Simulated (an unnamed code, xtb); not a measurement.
**Ligand exchange: SiH2Br2 + SiH3I → SiH2(SiH3)Br + IBr**

Species: SiH2Br2 (dibromosilane) `Br[SiH2]Br`, singlet; SiH3I `[SiH3]I`, singlet; SiH2(SiH3)Br, singlet; IBr (iodine monobromide), singlet. The partners trade Br for SiH3: Si–Br and I–SiH3 bonds give way to Si–SiH3 and I–Br.

Shapes, held fixed at every level: PBE0-D4/def2-TZVP. Programs: unnamed code, xtb 6.7.1. The zero-point and thermal change to 298 K, harmonic and unscaled (PBE0-D4/def2-TZVP), is -1.7 kJ/mol.

| level | kind | ΔH(298 K) (kJ/mol) | less CCSD(T)/def2-TZVPP | core time (sum over the molecules) |
| --- | --- | --- | --- | --- |
| GFN0-xTB | semi-empirical | +240.8 | +27.9 | – |
| HF/def2-TZVPP | Hartree–Fock | +224.7 | +11.8 | – |
| PBE0-D4/def2-TZVPP | global hybrid | +201.9 | -11.0 | 21 s |
| r2SCAN0-D4/def2-TZVPP | global hybrid | +216.8 | +3.9 | 36 s |
| wB97X-V/def2-TZVPP | range-separated hybrid | +207.1 | -5.8 | 56 s |
| B2PLYP/def2-TZVPP | double hybrid | +209.6 | -3.3 | 36 s |
| MP2/def2-SVP | perturbation theory | +226.4 | +13.5 | – |
| CCSD(T)/def2-SVP | coupled cluster or CI | +207.3 | -5.6 | 21 s |
| CCSD(T)/def2-TZVPP | coupled cluster or CI | +212.9 | 0.0 | 4.6 min |

The highest level, CCSD(T)/def2-TZVPP, gives ΔH(298 K) = +212.9 kJ/mol; the levels span +201.9 to +240.8. The column of differences is taken from that level and isn't an error. No measured value is set beside it here. For atoms past krypton def2 sets carry core potentials with scalar relativity. Relativity is left out for Br. Outer-core shells of Br, I are correlated, in sets that cover them unevenly. Core time is wall time times threads, on shared x86 and Arm servers, and rough.

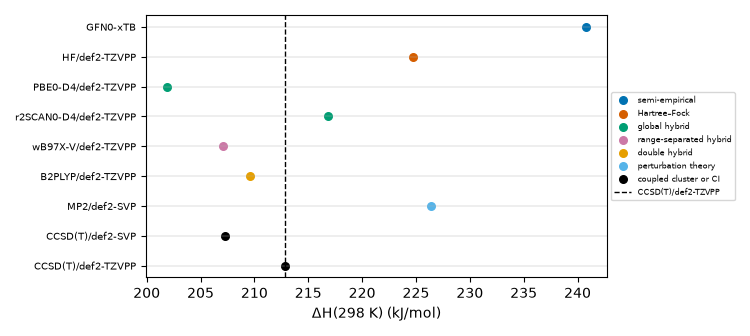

The values of the table, level by level.

Timing: wall time, on various AMD EPYC and Arm Neoverse processors (where recorded). For example: PBE0-D4/def2-TZVP vibrational analysis in the unnamed code (4 runs, 2 to 8 atoms), 6.5 s to 2.9 min each on 2 to 4 threads. The times give a sense of scale, and aren't a controlled comparison. Some hosts were shared, and the unnamed code was a development build.
